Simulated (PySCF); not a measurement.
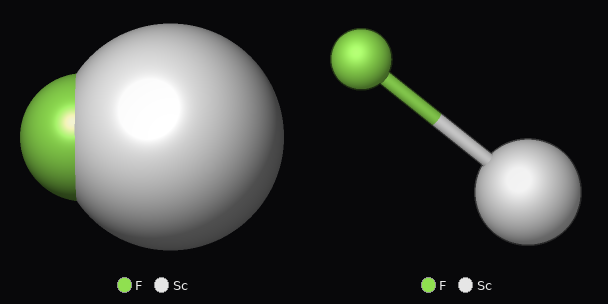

Figure made from data computed with PySCF.

The same structure drawn twice, from different directions.

Charge 0, singlet.

Describe the molecule.

The molecule is ScF. As SMILES it reads `[F][Sc]`. This geometry has C∞v symmetry.

Timing: the PBE0-D3(BJ)/def2-SVP geometry optimisation behind this (2 atoms in its input) took 3 s of wall time on one thread (processor not recorded).
